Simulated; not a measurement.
# GeHLiMgN (doublet): what the fields show

Input file:

```
basis:
  gaussian:
    orbitals: def2-TZVPD
crystal:
  periodic: [false, false, false]
  atoms:
    - {symbol: Ge, position_ang: [-1.301346, 1.674248, -1.075632]}
    - {symbol: Li, position_ang: [-1.735718, 2.422325, 1.477832]}
    - {symbol: Mg, position_ang: [-0.039491, 4.324712, -0.189132]}
    - {symbol: "N", position_ang: [-2.156885, 1.068744, 0.373456]}
    - {symbol: H, position_ang: [-2.637109, 0.175796, 0.235916]}
magnetization:
  spin_polarized: true
  initial_magnetization: 1
hamiltonian:
  xc: pbe0
output: {forces: true, orbitals: {seedname: orbitals}}
```

Command:

```sh
dft run input.yaml --threads 1 --pin off --max-ram 2610MiB --events-out events.jsonl --progress --plain --runs-dir runs
```

Geometry: r2SCAN-D4/def2-SVP.

The calculation used isolated molecule in a Gaussian basis; Kohn-Sham density functional theory, functional PBE0.

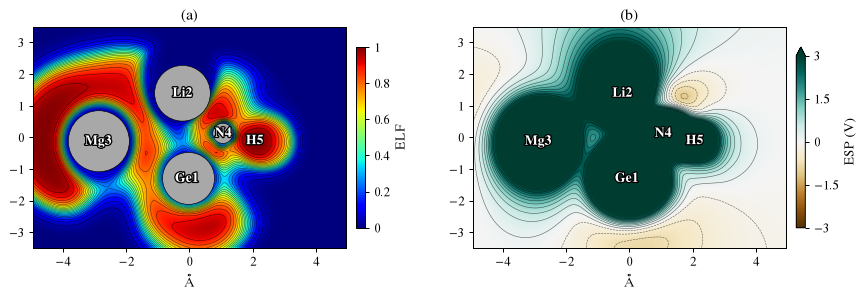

Figure 1. (a) ELF; (b) electrostatic potential on the molecular plane. Grey discs cover the atomic cores in the ELF map.

Question: Describe what can be read from this map.

Answer:
- The plane passes through Ge, Li, Mg, N and H nuclei.
- Ge–N (1.79 Å): the ELF peaks at about 0.85 in the valence shell of N, 0.6 Å from its nucleus, and is about 0.40 at the midpoint.
- Li–N (1.80 Å): the ELF peaks at about 0.90 in the valence shell of N, 0.7 Å from its nucleus, and falls to about 0.15 next to Li; a largely ionic contact.
- Li–Mg (3.05 Å): the ELF peaks at about 0.85 between the atoms.
- Mg–Ge (3.07 Å): the ELF peaks at about 0.85 in the valence shell of Ge, 1.5 Å from its nucleus, and is about 0.85 at the midpoint.
- N–H (1.02 Å): the ELF climbs to about 1 towards the hydrogen, as it does in any bond to H (an ordinary covalent bond to hydrogen).
- In this plane, outside the dense part of the molecule, the potential is most negative (−1.0 V) near N4.

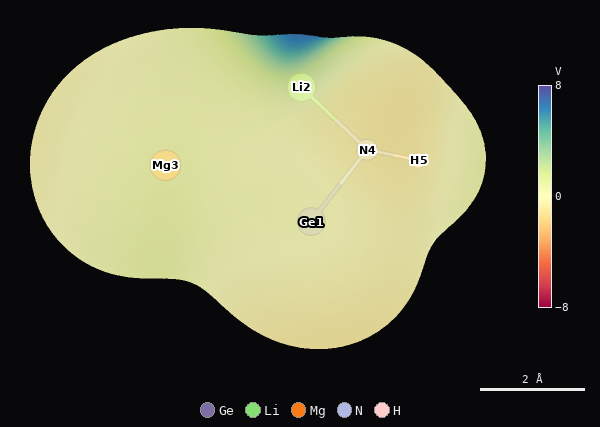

Figure 2. The molecular electrostatic potential painted on the density surface at 0.001 e/bohr³, seen at a tilt; the colour scale runs from red (negative) to blue (positive).

Question: Describe the electrostatic potential map.

Answer: The most negative region (about −0.9 V) lies over Ge1 and N4, the most positive (about +6.8 V) over Li2.

Question: How polar is the molecule by this calculation?

Answer: Its dipole moment is 2.60 D.

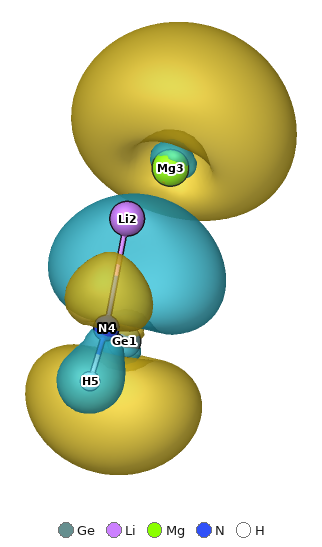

Figure 3. The HOMO (α) at ±0.08 Å⁻³ᐟ² (yellow and cyan are the two phases), seen at an oblique angle.

Question: Describe this orbital and give its energy.

Answer: Its weight (Hirshfeld) is mainly on Mg3 (about 50 %) and Ge1 (about 40 %). Its energy is −3.87 eV.

Time and hardware: the run behind this (5 atoms in its input) took 15 s on one thread of Arm Neoverse V2. The host was shared, so the time is rough. The program was a development build.
